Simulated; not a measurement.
# C₂H₁₀N₂O₂Zr (Zr(NH2)2(OMe)2): what the fields show

```
atom    x (Å)    y (Å)    z (Å)
  Zr   0.4360   0.2194   0.2603
   N   0.4912   1.0175   2.1577
   H   1.1828   0.8014   2.8753
   H  -0.1991   1.6448   2.5687
   N   2.3354   0.4019  -0.5143
   H   2.8356  -0.2974  -1.0618
   H   2.9163   1.2390  -0.4715
   O  -0.9060   1.2668  -0.6767
   C  -1.6779   1.9756  -1.5891
   H  -1.0472   2.5454  -2.2980
   H  -2.3362   2.6980  -1.0709
   H  -2.3241   1.2997  -2.1806
   O   0.0587  -1.6859   0.2050
   C  -0.3538  -2.9973   0.4062
   H   0.4968  -3.6984   0.3109
   H  -1.1189  -3.2957  -0.3354
   H  -0.7897  -3.1347   1.4142
```

Geometry: B3LYP-D4/def2-SVP; core potentials replace the inner electrons of Zr.

Computed with RKS PBE0-D4/def2-TZVP.

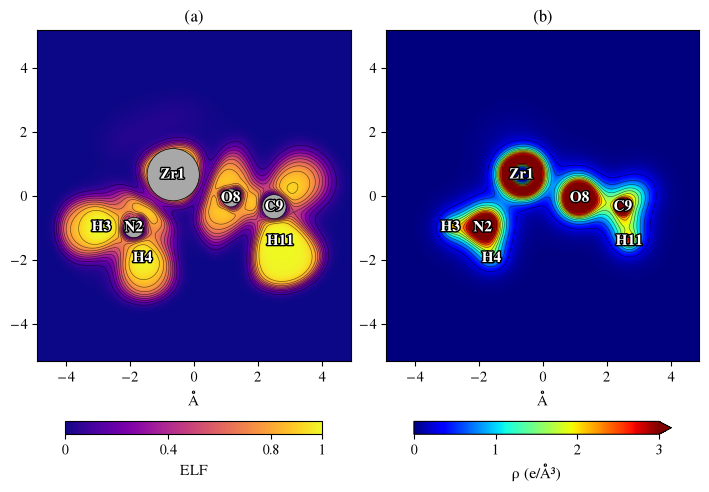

Figure 1. (a) ELF; (b) electron density on the plane of atoms N2, Zr1 and O8. Grey discs cover the atomic cores in the ELF map.

Question: Read the bonding off the picture.

Answer: The plane passes through Zr, N, H, O and C nuclei.
C–O (1.39 Å): ρ is about 2.1 e/Å³ halfway, with its minimum of 1.8 e/Å³ about 0.5 Å from C; the ELF peaks at about 0.90 between the atoms; a shared but strongly polarised pair.
Zr–O (1.94 Å): ρ is about 0.85 e/Å³ halfway; the ELF peaks at about 0.80 in the valence shell of O, 0.5 Å from its nucleus, and drops to about 0.20 between the two atoms.
Zr–N (2.06 Å): ρ is about 0.78 e/Å³ halfway; the ELF peaks at about 0.90 in the valence shell of N, 0.6 Å from its nucleus, and is about 0.30 at the midpoint.
N–H (1.02 Å): the density is about 2.8 e/Å³ at the midpoint; the ELF climbs to about 1 towards the hydrogen, as it does in any bond to H; a covalent bond by its length.
C–H (1.11 Å): ρ at the midpoint is about 2 e/Å³; the ELF climbs to about 1 towards the hydrogen; an ordinary covalent bond to hydrogen.

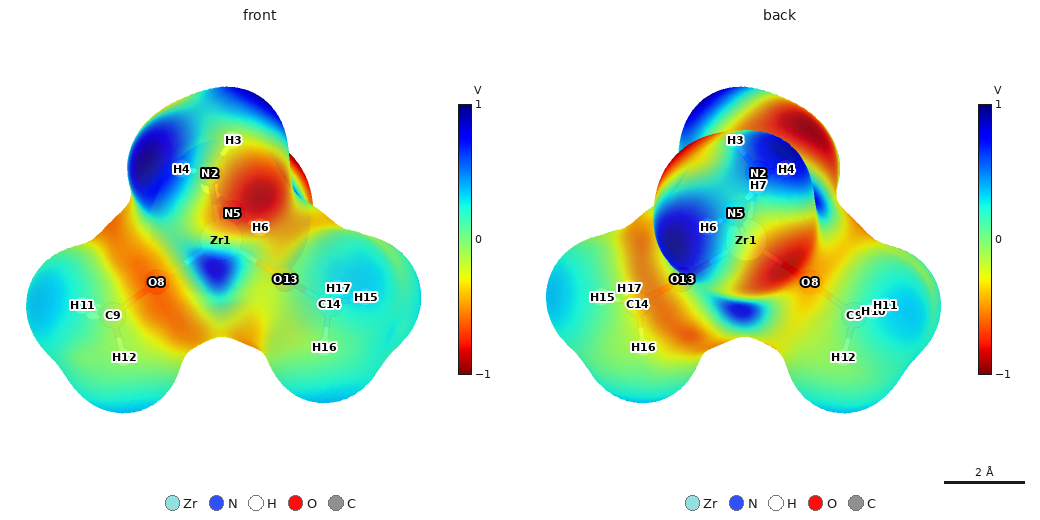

Figure 2. The electrostatic potential painted on the density surface at 0.001 e/bohr³, seen from the front and from behind; the colour scale runs from red (negative) to blue (positive).

Question: Describe the electrostatic potential map.

Answer: The most negative region (about −0.9 V, or −21 kcal/mol for a unit charge) lies over N2 and N5, the most positive (about +0.9 V, or +21 kcal/mol for a unit charge) over H3, H4, H6 and H7.

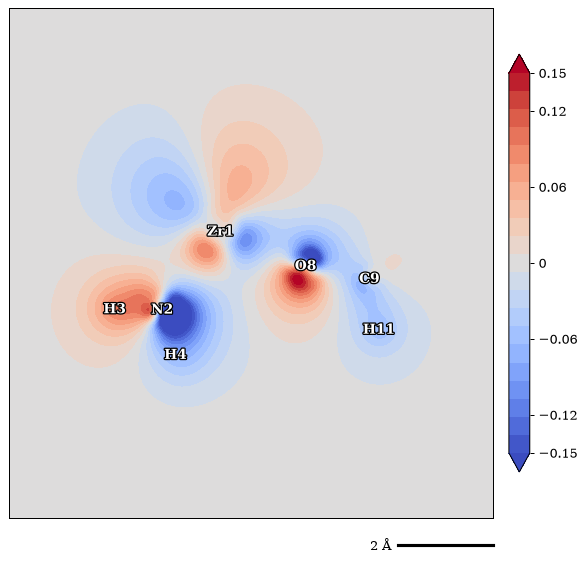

Figure 3. The HOMO−1 on the plane of atoms N2, Zr1 and O8 (values in Å⁻³ᐟ²; the overall sign is arbitrary).

Question: Describe this orbital and give its energy.

Answer: It lies mainly on N2 (about 35 %), N5 (about 30 %) and Zr1 (about 15 %). Its energy is −7.15 eV.

Run time: the PBE0-D4/def2-TZVP single point behind this (17 atoms in its input) took 19 s of wall time on 4 threads of AMD EPYC 7571. Command: `dft run in.yaml --threads 4 --pin off --events-out ev --progress --plain --max-ram 4787MiB`. The host was shared with other jobs. The program was a development build.
